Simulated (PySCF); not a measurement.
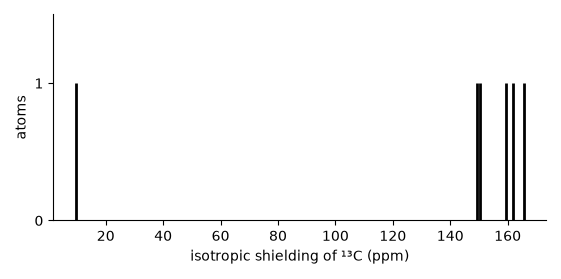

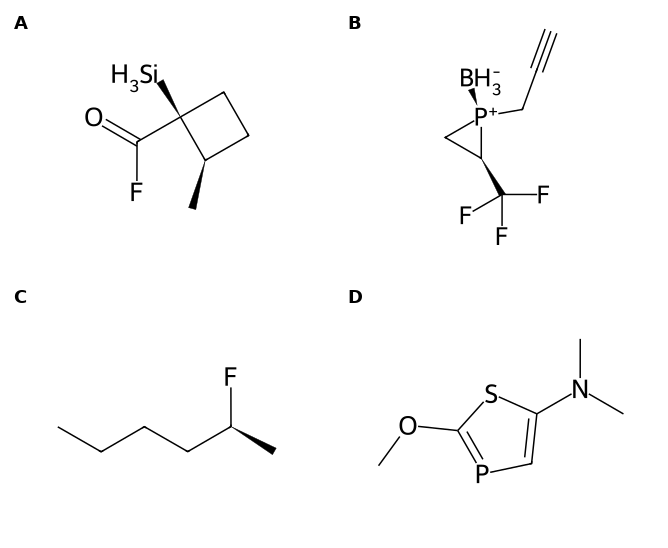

The sticks are computed shieldings of one of the molecules, for one fixed geometry (GFN2-xTB) with near-equal lines merged to their mean. Low shielding means a high chemical shift. Method: GIAO PBE0/pcSseg-1 NMR shielding, non-relativistic, gas phase (PySCF 2.14.0).

**Match the spectrum to a structure.**

A, `C[C@@H]1CC[C@@]1([SiH3])C(=O)F`. Its 6 C atoms give lines at 9.5, 149.1, 150.4, 159.5, 161.9, 165.6 ppm.

The geometry is semi-empirical. Around B, P, Si such bond lengths and angles can be off by a tenth of an ångström or more and by several degrees, and values that hang on the shape move with them.

Run times: 4 timed runs behind this (PBE0/pcSseg-1 NMR shielding; inputs of 20 atoms) needed 23 to 85 s of wall time each, on one thread of various AMD EPYC and Arm Neoverse processors. The hosts were shared with other jobs.
